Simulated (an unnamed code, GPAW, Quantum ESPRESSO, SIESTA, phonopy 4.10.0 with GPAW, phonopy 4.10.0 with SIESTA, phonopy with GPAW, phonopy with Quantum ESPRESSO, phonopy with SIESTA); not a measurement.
# NaSrI3 (Pm-3m): zone-centre modes from displaced atoms, part 2 of 3

Is this structure of NaSrI3 (Pm-3m) stable at the zone centre, and do the programs agree?

Quantum ESPRESSO 7.5; DFT LDA, plane waves, GBRV ultrasoft pseudopotentials (first level; the others are named where they enter).

So far, highest optical zone-centre mode (no LO-TO term) (cm⁻¹): step 5 (force constants by phonopy, Quantum ESPRESSO LDA (own cell)) 165.

The structure was built from a prototype and need not be the compound's stable phase.

## 7. Force constants by phonopy, GPAW LDA dzp

Level of this step: DFT LDA, scalar-relativistic, numerical atomic orbitals (dzp), GPAW PAW setups (phonopy 4.10.0 with GPAW).

The input, phonons.py:

```python
import numpy as np
import phonopy

ph = phonopy.load('phonopy_disp.yaml', produce_fc=False, is_nac=False)
f = np.load('forces.npy')
ph.forces = f - f.mean(axis=1, keepdims=True)
ph.produce_force_constants()
ph.symmetrize_force_constants()
ph.run_qpoints([[0, 0, 0]])
print('THz', np.round(ph.qpoints.frequencies[0], 3))
ph.set_irreps([0, 0, 0], degeneracy_tolerance=0.05)
ph.show_irreps()
```

Command:

```sh
python phonons.py
```

What it wrote:

```text
THz [-2.66  -2.66  -2.66  -1.1   -1.1   -1.1   -0.    -0.    -0.     0.569
  0.569  0.569  5.082  5.082  5.082]

-------------------------------
  Irreducible representations
-------------------------------
q-point: [0. 0. 0.]
Point group: m-3m
Point group at q-point: m-3m

Original rotation matrices:

     1         2         3         4         5         6
 --------  --------  --------  --------  --------  --------
  1  0  0  -1  0  0   0 -1  0   0  1  0  -1  0  0   1  0  0
  0  1  0   0 -1  0   1  0  0  -1  0  0   0 -1  0   0  1  0
  0  0  1   0  0 -1   0  0  1   0  0 -1   0  0  1   0  0 -1

     7         8         9        10        11        12
 --------  --------  --------  --------  --------  --------
  0  1  0   0 -1  0   1  0  0  -1  0  0   0 -1  0   0  1  0
 -1  0  0   1  0  0   0 -1  0   0  1  0  -1  0  0   1  0  0
  0  0  1   0  0 -1   0  0 -1   0  0  1   0  0 -1   0  0  1

    13        14        15        16        17        18
 --------  --------  --------  --------  --------  --------
 -1  0  0   1  0  0   0  1  0   0 -1  0   0  0  1   0  0 -1
  0  1  0   0 -1  0   1  0  0  -1  0  0   1  0  0  -1  0  0
  0  0 -1   0  0  1   0  0 -1   0  0  1   0  1  0   0 -1  0

    19        20        21        22        23        24
 --------  --------  --------  --------  --------  --------
  0  0  1   0  0 -1   0  0  1   0  0 -1   0  0  1   0  0 -1
  0 -1  0   0  1  0  -1  0  0   1  0  0   0  1  0   0 -1  0
  1  0  0  -1  0  0   0 -1  0   0  1  0  -1  0  0   1  0  0

    25        26        27        28        29        30
 --------  --------  --------  --------  --------  --------
  0  0 -1   0  0  1   0  0 -1   0  0  1   0  0 -1   0  0  1
  1  0  0  -1  0  0   0 -1  0   0  1  0  -1  0  0   1  0  0
  0 -1  0   0  1  0  -1  0  0   1  0  0   0  1  0   0 -1  0

    31        32        33        34        35        36
 --------  --------  --------  --------  --------  --------
  0  0 -1   0  0  1   0  1  0   0 -1  0   1  0  0  -1  0  0
[...]
37        38        39        40        41        42
 --------  --------  --------  --------  --------  --------
[...]
43        44        45        46        47        48
 --------  --------  --------  --------  --------  --------
[...]
Transformation matrix:

 1.000  0.000  0.000
 0.000  1.000  0.000
 0.000  0.000  1.000

Rotation matrices after transformation matrix:

     E         i        C4        S4       C4^2       sgh
 --------  --------  --------  --------  --------  --------
[...]
C4        S4       C4^2       sgh       C2        sgd
 --------  --------  --------  --------  --------  --------
[...]
C4^2       sgh       C2        sgd       C3        S6
 --------  --------  --------  --------  --------  --------
[...]
C2        sgd       C3        S6        C4        S4
 --------  --------  --------  --------  --------  --------
[...]
C3        S6        C2        sgd       C3        S6
 --------  --------  --------  --------  --------  --------
[...]
C4        S4        C3        S6        C4        S4
 --------  --------  --------  --------  --------  --------
[...]
0  1  0   0 -1  0   0  0  1   0  0 -1   0  0  1   0  0 -1
  1  0  0  -1  0  0   1  0  0  -1  0  0   0 -1  0   0  1  0

    C3        S6        C2        sgd       C3        S6
 --------  --------  --------  --------  --------  --------
  0 -1  0   0  1  0  -1  0  0   1  0  0   0 -1  0   0  1  0
  0  0  1   0  0 -1   0  0  1   0  0 -1   0  0 -1   0  0  1
 -1  0  0   1  0  0   0  1  0   0 -1  0   1  0  0  -1  0  0

    C2        sgd       C3        S6        C4        S4
 --------  --------  --------  --------  --------  --------
 -1  0  0   1  0  0   0  1  0   0 -1  0   1  0  0  -1  0  0
  0  0 -1   0  0  1   0  0 -1   0  0  1   0  0 -1   0  0  1
  0 -1  0   0  1  0  -1  0  0   1  0  0   0  1  0   0 -1  0

Character table:

  1 (  -2.660): T1u
    ( 3,   0.0) ( 3, 180.0) ( 1,   0.0) ( 1, 180.0) ( 1, 180.0) ( 1,   0.0)
    ( 1,   0.0) ( 1, 180.0) ( 1, 180.0) ( 1,   0.0) ( 1, 180.0) ( 1,   0.0)
    ( 1, 180.0) ( 1,   0.0) ( 1, 180.0) ( 1,   0.0) ( 0,   0.0) ( 0,   0.0)
    ( 1, 180.0) ( 1,   0.0) ( 0,   0.0) ( 0,   0.0) ( 1,   0.0) ( 1, 180.0)
    ( 0,   0.0) ( 0,   0.0) ( 1, 180.0) ( 1,   0.0) ( 0,   0.0) ( 0,   0.0)
    ( 1,   0.0) ( 1, 180.0) ( 0,   0.0) ( 0,   0.0) ( 1,   0.0) ( 1, 180.0)
    ( 0,   0.0) ( 0,   0.0) ( 1, 180.0) ( 1,   0.0) ( 0,   0.0) ( 0,   0.0)
    ( 1, 180.0) ( 1,   0.0) ( 0,   0.0) ( 0,   0.0) ( 1,   0.0) ( 1, 180.0)

  4 (  -1.100): T2u
    ( 3,   0.0) ( 3, 180.0) ( 1, 180.0) ( 1,   0.0) ( 1, 180.0) ( 1,   0.0)
    ( 1, 180.0) ( 1,   0.0) ( 1, 180.0) ( 1,   0.0) ( 1,   0.0) ( 1, 180.0)
    ( 1, 180.0) ( 1,   0.0) ( 1,   0.0) ( 1, 180.0) ( 0,   0.0) ( 0,   0.0)
    ( 1,   0.0) ( 1, 180.0) ( 0,   0.0) ( 0,   0.0) ( 1, 180.0) ( 1,   0.0)
    ( 0,   0.0) ( 0,   0.0) ( 1,   0.0) ( 1, 180.0) ( 0,   0.0) ( 0,   0.0)
    ( 1, 180.0) ( 1,   0.0) ( 0,   0.0) ( 0,   0.0) ( 1, 180.0) ( 1,   0.0)
    ( 0,   0.0) ( 0,   0.0) ( 1,   0.0) ( 1, 180.0) ( 0,   0.0) ( 0,   0.0)
    ( 1,   0.0) ( 1, 180.0) ( 0,   0.0) ( 0,   0.0) ( 1, 180.0) ( 1,   0.0)

  7 (  -0.000): T1u
[...]
10 (   0.569): T1u
[...]
13 (   5.082): T1u
    ( 3,   0.0) ( 3, 180.0) ( 1,   0.0) ( 1, 180.0) ( 1, 180.0) ( 1,   0.0)
    ( 1,   0.0) ( 1, 180.0) ( 1, 180.0) ( 1,   0.0) ( 1, 180.0) ( 1,   0.0)
    ( 1, 180.0) ( 1,   0.0) ( 1, 180.0) ( 1,   0.0) ( 0,   0.0) ( 0,   0.0)
    ( 1, 180.0) ( 1,   0.0) ( 0,   0.0) ( 0,   0.0) ( 1,   0.0) ( 1, 180.0)
    ( 0,   0.0) ( 0,   0.0) ( 1, 180.0) ( 1,   0.0) ( 0,   0.0) ( 0,   0.0)
    ( 1,   0.0) ( 1, 180.0) ( 0,   0.0) ( 0,   0.0) ( 1,   0.0) ( 1, 180.0)
    ( 0,   0.0) ( 0,   0.0) ( 1, 180.0) ( 1,   0.0) ( 0,   0.0) ( 0,   0.0)
    ( 1, 180.0) ( 1,   0.0) ( 0,   0.0) ( 0,   0.0) ( 1,   0.0) ( 1, 180.0)
```

Worked out from the results:

```
highest optical zone-centre mode (no LO-TO term) : 169.5 cm⁻¹
lowest optical zone-centre mode                  : -88.73 cm⁻¹
```

No LO-TO term; unit eigenvectors of the mass-weighted matrix. Modes at Γ, with each element's share of the kinetic energy (negative means imaginary):

```
mode  frequency (cm⁻¹)  symmetry  Na %  Sr %  I %
   1             -88.7       T1u    91     0    9
   2             -88.7       T1u    91     0    9
   3             -88.7       T1u    91     0    9
   4             -36.7       T2u     0     0  100
   5             -36.7       T2u     0     0  100
   6             -36.7       T2u     0     0  100
   7               0.0       T1u     5    18   77
   8               0.0       T1u     5    18   77
   9               0.0       T1u     5    18   77
  10              19.0       T1u     4    30   66
  11              19.0       T1u     4    30   66
  12              19.0       T1u     4    30   66
  13             169.5       T1u     0    53   47
  14             169.5       T1u     0    53   47
  15             169.5       T1u     0    53   47
```

The highest optical mode goes from 165 cm⁻¹ in the first level to 170 cm⁻¹ in the same cell.

## 8. Side by side: Quantum ESPRESSO LDA GBRV ultrasoft 45 (own cell) and GPAW LDA dzp

Both runs label their modes, so like is set beside like.

Worked out from the results:

* root-mean-square difference: 10.41 cm⁻¹
* largest difference: 14.53 cm⁻¹

Optical modes, paired by symmetry label. Frequencies side by side, by row:

```
q (reciprocal lattice)  mode  Quantum ESPRESSO LDA GBRV ultrasoft 45 (own cell) (cm⁻¹)  GPAW LDA dzp (cm⁻¹)
                 0 0 0     1                                                    -81.34               -88.73
                 0 0 0     2                                                    -81.34               -88.73
                 0 0 0     3                                                    -81.34               -88.73
                 0 0 0     4                                                    -24.59               -36.69
                 0 0 0     5                                                    -24.59               -36.69
                 0 0 0     6                                                    -24.59               -36.69
                 0 0 0    10                                                     33.52                18.99
                 0 0 0    11                                                     33.52                18.99
                 0 0 0    12                                                     33.52                18.99
                 0 0 0    13                                                     164.9                169.5
                 0 0 0    14                                                     164.9                169.5
                 0 0 0    15                                                     164.9                169.5
```

The largest difference on the solved modes is 14.5 cm⁻¹, 8.8 % of the first level's highest frequency, on a mode that goes from 34 to 19 cm⁻¹.

## 9. Displaced cells, SIESTA LDA SZP

Strictly confined atomic orbitals (SZP) keep the basis small; forces then carry an error of the basis and a ripple from the real-space grid.

This step: DFT LDA, numerical atomic orbitals (SZP), PseudoDojo norm-conserving pseudopotentials converted to PSML (SIESTA 5.4.2).

The input, forces.py:

```python
import os
import numpy as np
from ase.io import read, write
from ase.units import Rydberg
from ase.calculators.siesta import Siesta
from ase.calculators.siesta.parameters import Species
from glob import glob

def calculator(label):
    return Siesta(label='siesta', directory=label, command='mpirun -n 4 siesta < PREFIX.fdf > PREFIX.out', xc='PW92', basis_set='SZP',
                  energy_shift=0.01 * Rydberg, mesh_cutoff=800 * Rydberg, spin='non-polarized', pseudo_path=os.path.abspath('pseudo'), symlink_pseudos=True,
                  species=[Species(symbol=e, basis_set='SZP', pseudopotential=e + '.psml') for e in ['Na', 'Sr', 'I']],
                  fdf_arguments={'kgrid.MonkhorstPack': ['4 0 0 0.0', '0 4 0 0.0', '0 0 4 0.0'], 'SCF.DM.Tolerance': 1e-6, 'MaxSCFIterations': 200, 'SCF.MustConverge': True,
                                 'ElectronicTemperature': '0.01 eV', 'SCF.Mixer.Weight': 0.2, 'SCF.Mixer.History': 8, 'Diag.ParallelOverK': True,
                                 'Grid.CellSampling': ['0.5 0.5 0.0', '0.5 0.0 0.5', '0.0 0.5 0.5']})

forces = []
for name in sorted(glob('POSCAR-*')):
    atoms = read(name, format='vasp')
    atoms.calc = calculator(name.replace('POSCAR', 'disp'))
    forces.append(atoms.get_forces())
    print(name, 'energy', round(atoms.get_potential_energy(), 6), 'eV  largest force', round(float(abs(forces[-1]).max()), 5), 'eV/A', flush=True)
np.save('forces.npy', np.array(forces))
```

The input, POSCAR:

```
Na Sr I 
 1.0000000000000000
     6.1993625999999997    0.0000000000000000    0.0000000000000000
     0.0000000000000000    6.1993625999999997    0.0000000000000000
     0.0000000000000000    0.0000000000000000    6.1993625999999997
 Na  Sr  I  
   1   1   3
Direct
  0.0000000000000000  0.0000000000000000  0.0000000000000000
  0.5000000000000000  0.5000000000000000  0.5000000000000000
  0.5000000000000000  0.5000000000000000  0.0000000000000000
  0.5000000000000000  0.0000000000000000  0.5000000000000000
  0.0000000000000000  0.5000000000000000  0.5000000000000000
```

The input, displace.py:

```python
import phonopy
from phonopy.interface.calculator import read_crystal_structure, write_supercells_with_displacements

cell, info = read_crystal_structure('POSCAR', interface_mode='vasp')
ph = phonopy.Phonopy(cell, supercell_matrix=[1, 1, 1], primitive_matrix='P')
ph.generate_displacements(distance=0.03)
write_supercells_with_displacements('vasp', ph.supercell, ph.supercells_with_displacements)
ph.save('phonopy_disp.yaml')
print(len(ph.supercells_with_displacements), 'displaced supercells of', len(ph.supercell), 'atoms')
```

Command:

```sh
python displace.py
python forces.py
```

What it wrote:

```text
POSCAR-001 energy -3236.873955 eV  largest force 0.0186 eV/A
POSCAR-002 energy -3236.870315 eV  largest force 0.25027 eV/A
POSCAR-003 energy -3236.871754 eV  largest force 0.1948 eV/A
```

Worked out from the results:

- net force left over, by displaced cell: 3.00e-5, 4.00e-5, 1.60e-4 eV/Å

The largest force components lie between 0.019 and 0.25 eV/Å.

## 10. From forces to phonons, SIESTA LDA SZP

phonons.py is that of step 7.

Command:

```sh
python phonons.py
```

What it wrote:

```text
THz [-2.784 -2.784 -2.784 -1.222 -1.222 -1.222 -0.209 -0.209 -0.209 -0.
 -0.    -0.     6.224  6.224  6.224]

-------------------------------
  Irreducible representations
-------------------------------
q-point: [0. 0. 0.]
Point group: m-3m
Point group at q-point: m-3m

Original rotation matrices:

     1         2         3         4         5         6
 --------  --------  --------  --------  --------  --------
  1  0  0  -1  0  0   0 -1  0   0  1  0  -1  0  0   1  0  0
  0  1  0   0 -1  0   1  0  0  -1  0  0   0 -1  0   0  1  0
  0  0  1   0  0 -1   0  0  1   0  0 -1   0  0  1   0  0 -1

     7         8         9        10        11        12
 --------  --------  --------  --------  --------  --------
[...]
13        14        15        16        17        18
 --------  --------  --------  --------  --------  --------
[...]
37        38        39        40        41        42
[...]
43        44        45        46        47        48
[...]
Transformation matrix:

 1.000  0.000  0.000
 0.000  1.000  0.000
[...]
C2        sgd       C3        S6        C4        S4
[...]
C3        S6        C2        sgd       C3        S6
[...]
C4        S4        C3        S6        C4        S4
[...]
C3        S6        C2        sgd       C3        S6
 --------  --------  --------  --------  --------  --------
[...]
C2        sgd       C3        S6        C4        S4
 --------  --------  --------  --------  --------  --------
[...]
0  0 -1   0  0  1   0  0 -1   0  0  1   0  0 -1   0  0  1
  0 -1  0   0  1  0  -1  0  0   1  0  0   0  1  0   0 -1  0

Character table:

  1 (  -2.784): T1u
    ( 3,   0.0) ( 3, 180.0) ( 1,   0.0) ( 1, 180.0) ( 1, 180.0) ( 1,   0.0)
    ( 1,   0.0) ( 1, 180.0) ( 1, 180.0) ( 1,   0.0) ( 1, 180.0) ( 1,   0.0)
    ( 1, 180.0) ( 1,   0.0) ( 1, 180.0) ( 1,   0.0) ( 0,   0.0) ( 0,   0.0)
[...]
4 (  -1.222): T2u
[...]
7 (  -0.209): T1u
[...]
10 (  -0.000): T1u
[...]
13 (   6.224): T1u
[...]
( 0,   0.0) ( 0,   0.0) ( 1, 180.0) ( 1,   0.0) ( 0,   0.0) ( 0,   0.0)
    ( 1, 180.0) ( 1,   0.0) ( 0,   0.0) ( 0,   0.0) ( 1,   0.0) ( 1, 180.0)
```

Worked out from the results:

| Quantity | Value |
| --- | --- |
| highest optical zone-centre mode (no LO-TO term) | 207.6 cm⁻¹ |
| lowest optical zone-centre mode | -92.86 cm⁻¹ |

No LO-TO term; unit eigenvectors of the mass-weighted matrix. The modes at Γ (shares of kinetic energy by element, %) (negative means imaginary):

```
mode  frequency (cm⁻¹)  symmetry  Na %  Sr %  I %
   1             -92.9       T1u    85     1   14
   2             -92.9       T1u    85     1   14
   3             -92.9       T1u    85     1   14
   4             -40.8       T2u     0     0  100
   5             -40.8       T2u     0     0  100
   6             -40.8       T2u     0     0  100
   7              -7.0       T1u    10    27   62
   8              -7.0       T1u    10    27   62
   9              -7.0       T1u    10    27   62
  10               0.0       T1u     5    18   77
  11               0.0       T1u     5    18   77
  12               0.0       T1u     5    18   77
  13             207.6       T1u     0    54   46
  14             207.6       T1u     0    54   46
  15             207.6       T1u     0    54   46
```

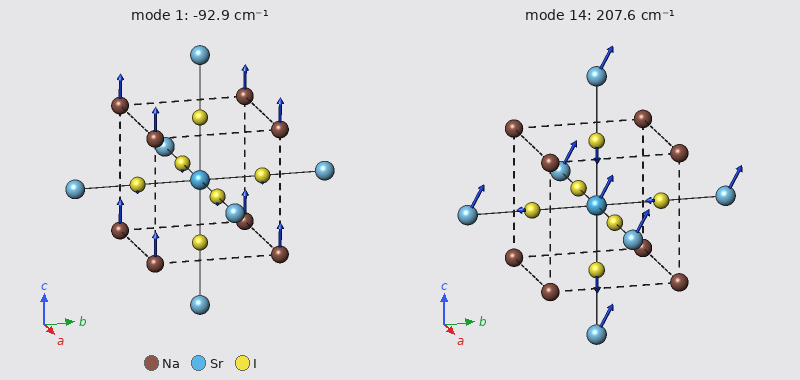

Displacement patterns of modes 1 and 14 at Γ; arrows are exaggerated. Some periodic images of atoms are drawn too.

The highest optical mode goes from 165 cm⁻¹ in the first level to 208 cm⁻¹ in the same cell.

## 11. The two compared: Quantum ESPRESSO LDA GBRV ultrasoft 45 (own cell) and SIESTA LDA SZP

Worked out from the results:

| Property | Result |
| --- | --- |
| root-mean-square difference | 31.07 cm⁻¹ |
| largest difference | 42.74 cm⁻¹ |

Optical modes, paired by symmetry label. Frequencies side by side, by row:

| q (reciprocal lattice) | mode | Quantum ESPRESSO LDA GBRV ultrasoft 45 (own cell) (cm⁻¹) | SIESTA LDA SZP (cm⁻¹) |
| --- | --- | --- | --- |
| 0 0 0 | 1 | -81.34 | -92.86 |
| 0 0 0 | 2 | -81.34 | -92.86 |
| 0 0 0 | 3 | -81.34 | -92.86 |
| 0 0 0 | 4 | -24.59 | -40.78 |
| 0 0 0 | 5 | -24.59 | -40.78 |
| 0 0 0 | 6 | -24.59 | -40.78 |
| 0 0 0 | 10 | 33.52 | -6.96 |
| 0 0 0 | 11 | 33.52 | -6.96 |
| 0 0 0 | 12 | 33.52 | -6.96 |
| 0 0 0 | 13 | 164.9 | 207.6 |
| 0 0 0 | 14 | 164.9 | 207.6 |
| 0 0 0 | 15 | 164.9 | 207.6 |

The largest difference on the solved modes is 42.7 cm⁻¹, 26 % of the first level's highest frequency, on a mode that goes from 165 to 208 cm⁻¹.

## 12. Forces on displaced atoms, SIESTA LDA TZP

Strictly confined atomic orbitals (TZP) keep the basis small; forces then carry an error of the basis and a ripple from the real-space grid.

This step: DFT LDA, numerical atomic orbitals (TZP), PseudoDojo norm-conserving pseudopotentials converted to PSML (SIESTA 5.4.2).

forces.py: that of step 9 with these lines changed.

```diff
@@ -9,5 +9,5 @@
 def calculator(label):
-    return Siesta(label='siesta', directory=label, command='mpirun -n 4 siesta < PREFIX.fdf > PREFIX.out', xc='PW92', basis_set='SZP',
+    return Siesta(label='siesta', directory=label, command='mpirun -n 4 siesta < PREFIX.fdf > PREFIX.out', xc='PW92', basis_set='TZP',
                   energy_shift=0.01 * Rydberg, mesh_cutoff=800 * Rydberg, spin='non-polarized', pseudo_path=os.path.abspath('pseudo'), symlink_pseudos=True,
-                  species=[Species(symbol=e, basis_set='SZP', pseudopotential=e + '.psml') for e in ['Na', 'Sr', 'I']],
+                  species=[Species(symbol=e, basis_set='TZP', pseudopotential=e + '.psml') for e in ['Na', 'Sr', 'I']],
                   fdf_arguments={'kgrid.MonkhorstPack': ['4 0 0 0.0', '0 4 0 0.0', '0 0 4 0.0'], 'SCF.DM.Tolerance': 1e-6, 'MaxSCFIterations': 200, 'SCF.MustConverge': True,
```

POSCAR is that of step 9.

displace.py is that of step 9.

Command:

```sh
python displace.py
python forces.py
```

What it wrote:

```text
POSCAR-001 energy -3237.810704 eV  largest force 0.01493 eV/A
POSCAR-002 energy -3237.807098 eV  largest force 0.24839 eV/A
POSCAR-003 energy -3237.808539 eV  largest force 0.19258 eV/A
```

Worked out from the results:

```yaml
net_force_left_over_by_displaced_cell: 3.00e-5, 3.00e-5, 5.00e-5 eV/Å
```

The largest force components lie between 0.015 and 0.25 eV/Å.

(Continued in part 3 of 3.)

[Host names and launcher messages were left out of these logs when they were recorded.]

[Logs are printed without paths, hosts, clocks, repeated set-up lines and the standing remarks that a program may print on its own settings, such as how far it seeks lower states.]

[Hosts, paths, dates, database ids (printed as entryN), source tags and the programs' standing remarks are cut or masked in the printed files.]
